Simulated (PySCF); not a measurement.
## NMR shielding calculation, with input and output: C2H4F2Si

System: C2H4F2Si.
Method: GIAO BHandHLYP/aug-cc-pVDZ NMR shielding, non-relativistic, IEF-PCM methanol (PySCF 2.14.0).

The geometry comes from this level: GFN2-xTB. It belongs to a series of runs on one base structure; here: solvent methanol; BHandHLYP/aug-cc-pVDZ; damp 0.3. Figures and captions count atoms from 1; the log counts them from 0 in places.

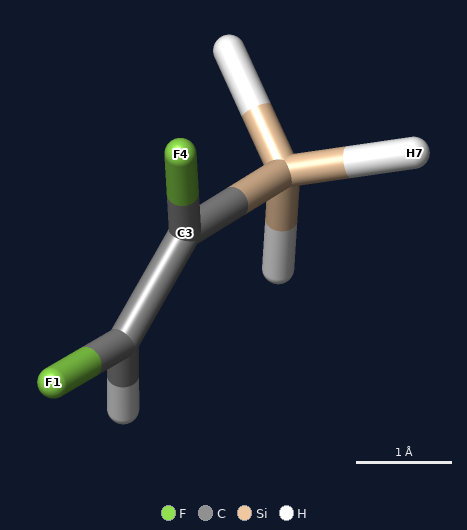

*The structure (stick view, seen at a tilt; atoms are numbered from 1 in the order of the input).*

Bond lengths as drawn: C–C 1.32 Å, C–F 1.34 to 1.35 Å, C–H 1.08 Å, C–Si 1.89 Å and H–Si 1.46 Å.

Key numbers:

| quantity | value |
| --- | --- |
| outcome | converged |
| total energy | −567.659107 hartree |
| HOMO | −8.73 eV |
| LUMO | 0.28 eV |
| dipole moment | 3.36 D |
| isotropic shielding, F | 349.7 to 366.8 ppm |
| isotropic shielding, C | 49.9 to 53.7 ppm |
| isotropic shielding, Si | 500.6 ppm |
| isotropic shielding, H | 25.1 to 28.0 ppm |
| hardware | 1 CPU thread, shared host |
| wall time | 12 s |
| peak memory | 0.8 GiB |

Notes:

Settings chosen away from the usual ones: solvent methanol; BHandHLYP/aug-cc-pVDZ; damp 0.3.

The input:
```
{"job": {"kind": "nmr", "xc": "BHandHLYP", "basis": "aug-cc-pVDZ", "solvent": "methanol", "pop": true, "scf": {"damp": 0.3}}, "charge": 0, "multiplicity": 1}
F      2.746483    -0.033120     0.370827
C      1.451142    -0.374358     0.316357
C      0.478409     0.428984    -0.086402
F      0.775083     1.690185    -0.477895
Si    -1.362906    -0.007767    -0.179876
H      1.273395    -1.387554     0.638888
H     -1.783082     0.156038    -1.570150
H     -2.079743     0.924348     0.688366
H     -1.485220    -1.390763     0.274705
```

The first line tells a small driver script what to run in PySCF; the rest is the geometry in Å.

Run as:
```bash
OMP_NUM_THREADS=1 python <driver script> task.json out
```

Log:
```
damping 0.30 in the first 6 cycles
final grid: 79040 points
cycle   1  E = -567.6052915489  dE =  5.323e-01  |g| = 5.265e-01  |ddm| = 6.900e+00
cycle   2  E = -567.6457616479  dE = -4.047e-02  |g| = 2.720e-01  |ddm| = 1.214e+00
cycle   3  E = -567.6553611301  dE = -9.599e-03  |g| = 1.478e-01  |ddm| = 6.315e-01
cycle   4  E = -567.6580669832  dE = -2.706e-03  |g| = 7.888e-02  |ddm| = 2.857e-01
cycle   5  E = -567.6588148706  dE = -7.479e-04  |g| = 4.225e-02  |ddm| = 1.652e-01
cycle   6  E = -567.6587099540  dE =  1.049e-04  |g| = 5.000e-02  |ddm| = 1.133e-01
cycle   7  E = -567.6585483750  dE =  1.616e-04  |g| = 5.938e-02  |ddm| = 1.360e-01
cycle   8  E = -567.6591067601  dE = -5.584e-04  |g| = 3.460e-04  |ddm| = 7.326e-02
cycle   9  E = -567.6591067829  dE = -2.281e-08  |g| = 2.724e-04  |ddm| = 1.352e-03
cycle  10  E = -567.6591068019  dE = -1.906e-08  |g| = 1.663e-05  |ddm| = 6.390e-04
cycle  11  E = -567.6591068020  dE = -9.754e-11  |g| = 1.274e-05  |ddm| = 5.648e-05
converged SCF energy = -567.6591068020

GIAO shielding tensors (ppm)
atom      isotropic    diamagn.    paramagn.     s11        s22        s33       span
  0 F      349.659     475.495    -125.836    253.509    328.674    466.793    213.285
  1 C       53.750     232.417    -178.667    -29.874     85.725    105.398    135.272
  2 C       49.925     230.261    -180.336    -14.947     68.988     95.734    110.681
  3 F      366.829     477.395    -110.566    290.901    313.998    495.588    204.687
  4 Si     500.620     896.089    -395.469    486.927    488.617    526.316     39.389
  5 H       25.092      32.421      -7.329     21.865     24.294     29.118      7.254
  6 H       27.776      29.387      -1.611     24.744     25.873     32.712      7.968
  7 H       27.775      29.393      -1.618     24.743     25.873     32.711      7.968
  8 H       28.014      29.736      -1.722     24.697     26.680     32.664      7.968
```

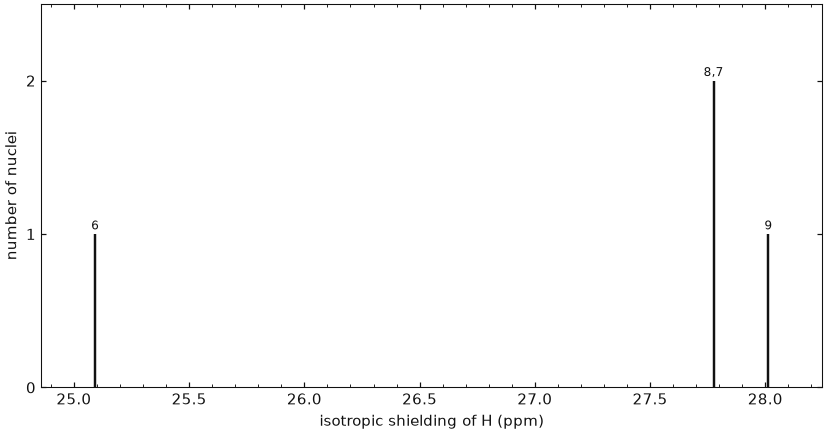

*Isotropic shieldings of the hydrogen nuclei in this fixed geometry, labelled by atom number; shielding grows to the right, so chemical shift grows to the left.*

The least shielded is H6 (25.1 ppm), the most shielded H9 (28.0 ppm).

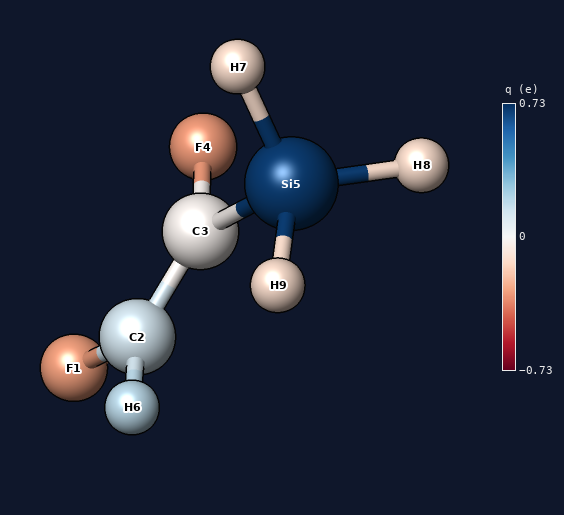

*IAO charges, as the colour of each atom (ball-and-stick view, seen at a tilt; atoms are numbered from 1 in the order of the input).*

By element: F −0.31 to −0.30, C −0.02 to +0.13, Si +0.69 and H −0.13 to +0.19 e.

Hardware: one thread of Arm Neoverse V2. The machine was shared with other jobs.
